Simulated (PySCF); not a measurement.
# CH7NOSi: the cost of one run

Programs: PySCF 2.14.0, with density-fitted response routines of our own. Each step states its level of theory. These are calculated values for one molecule in the gas phase, unless marked as measured. Atoms count from 0, in the outputs and in this text.

## 1. The molecule as given

11 atoms, charge 0, multiplicity 1; geometry from: GFN2-xTB. The atoms were then displaced at random by about 0.01 Å, so the start is not that level's minimum.

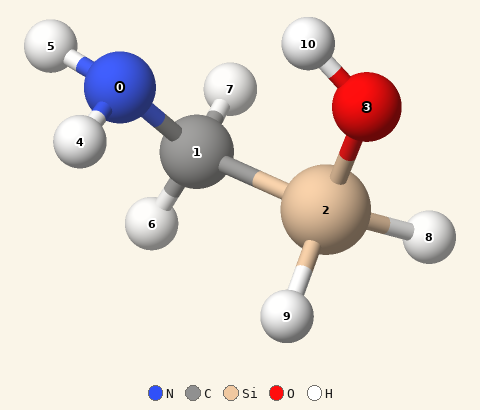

As it starts; nitrogen blue, carbon grey, silicon light orange, oxygen red, hydrogen white, atoms numbered.

## 2. Geometry optimisation at PBE0-D3(BJ)/def2-SVP

Job settings and geometry (Å):

```
{"job": {"xc": "PBE0", "basis": "def2-SVP", "d3": "d3bj", "grid": 1, "shake": 0.01, "kind": "geom"}, "charge": 0, "multiplicity": 1}
N     -1.156290     0.848790     0.010270
C     -0.735620    -0.521060    -0.111050
Si     1.159260    -0.529320    -0.033080
O      1.743590     0.744200    -0.888800
H     -0.967360     1.217000     0.925040
H     -2.187590     0.942340    -0.114690
H     -1.173120    -1.176100     0.645640
H     -1.050320    -0.877000    -1.086660
H      1.734640    -1.723120    -0.616180
H      1.598680    -0.378930     1.382600
H      1.072240     1.427350    -1.088830
```

On the command line:

```
OMP_NUM_THREADS=1 python probes_run.py task.json out
```

The driver reads the jobs from task.json and runs them one after another.

**Question.** How long does this first job take on 1 thread of Arm Neoverse V1, shared host, and how much memory does it need?

About 26 s, with a peak of 0.4 GiB.
